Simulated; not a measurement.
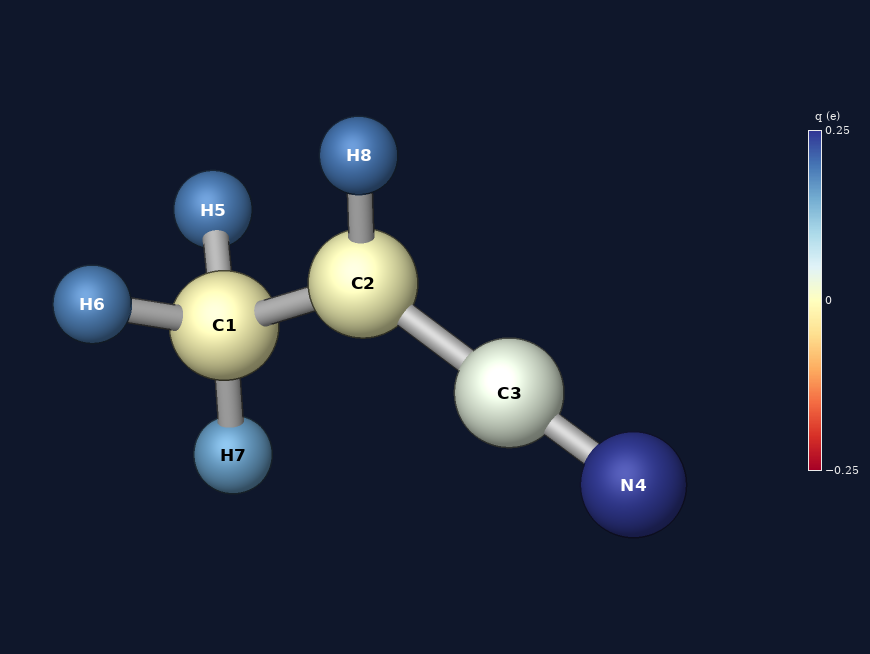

Atoms are coloured by their Mulliken charges. The species has charge +1 and is a spin singlet. The geometry was computed by an optimisation with PBE-D4/def2-SVP. No frequency run is at hand to confirm it as a minimum. Properties computed with RKS PBE-D4/def2-SVP.

Which atom carries the highest charge (most positive or least negative)?

N4 (0.25 e).

And the lowest?

C1 (−0.01 e).

List the Mulliken charges.

```json
{"atom": "C1", "value (e)": "−0.01"}
{"atom": "C2", "value (e)": "0.00"}
{"atom": "C3", "value (e)": "0.03"}
{"atom": "N4", "value (e)": "0.25"}
{"atom": "H5", "value (e)": "0.19"}
{"atom": "H6", "value (e)": "0.19"}
{"atom": "H7", "value (e)": "0.16"}
{"atom": "H8", "value (e)": "0.20"}
```

Mulliken values depend strongly on the basis set and can even reverse the polarity of a bond.

Timing: the run behind this (8 atoms in its input) took 19 s of wall time on 2 threads of Arm Neoverse V1. The command was `dft run in.yaml --threads 2 --pin off --events-out ev --progress --plain --max-ram 4352MiB`. The host was shared with other jobs. The program was a development build.
